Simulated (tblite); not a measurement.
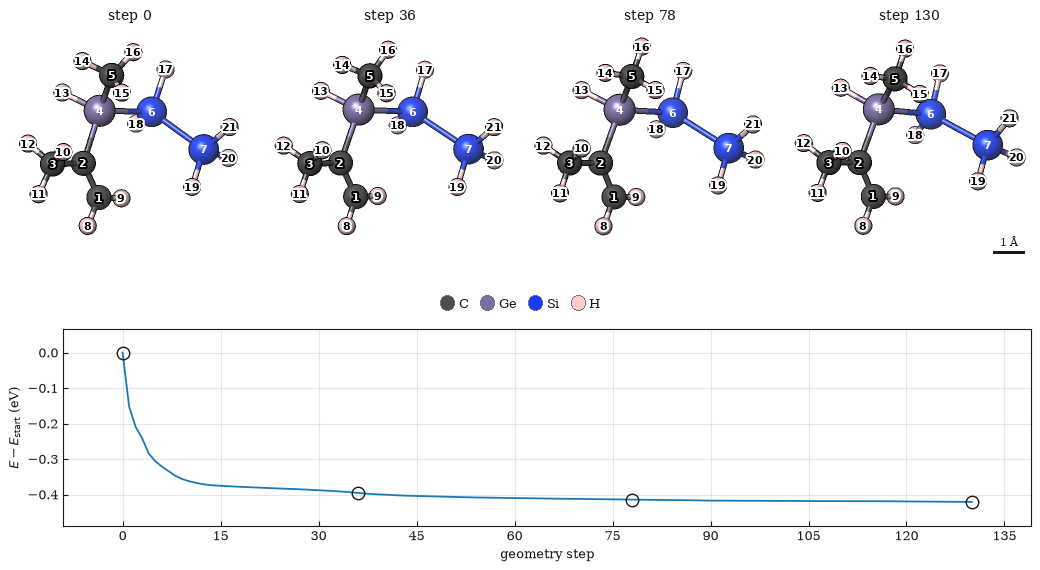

Frames of a relaxation of C4H14GeSi2, marked on the history of the run. A ball-and-stick model, seen at a tilt.

Theory: GFN2-xTB geometry optimisation, gas phase (tblite 0.8.0). 

What happens along the run?

Answer. Over 130 geometry steps the energy falls by 0.421 eV. The atom that moves furthest after the best rigid fit is H14 (0.73 Å). By element the largest moves are H 0.73 Å, Si 0.23 Å, C 0.21 Å, Ge 0.08 Å. Near-neighbour distances that change, for instance: Si6–Si7 2.207 → 2.319 Å, Ge4–Si6 2.279 → 2.360 Å, C2–Ge4 1.926 → 1.978 Å, Ge4–C5 1.953 → 1.986 Å. Among the angles between lasting bonds that change: Si6–Ge4–H13 108.4° → 114.9°, C2–C3–H12 103.9° → 109.9°, H15–C5–H16 113.6° → 107.9°. Among other motions, groups turn about Ge4–C5 by about 30°. From step 0 to 36: H14 moves most (0.24 Å), energy −0.395 eV. From step 36 to 78: H14 moves most (0.35 Å), energy −0.019 eV. From step 78 to 130: H atoms move most (0.24 Å), energy −0.007 eV.

```csv
step,"E − E(0), eV"
0,0.0000
1,-0.1526
2,-0.2095
3,-0.2418
4,-0.2843
5,-0.3059
6,-0.3209
7,-0.3338
8,-0.3464
9,-0.3554
10,-0.3615
16,-0.3763
23,-0.3822
29,-0.3869
35,-0.3936
42,-0.4020
48,-0.4054
54,-0.4082
61,-0.4101
67,-0.4117
73,-0.4129
79,-0.4145
86,-0.4158
92,-0.4172
98,-0.4180
105,-0.4182
111,-0.4185
117,-0.4189
124,-0.4200
130,-0.4208
```
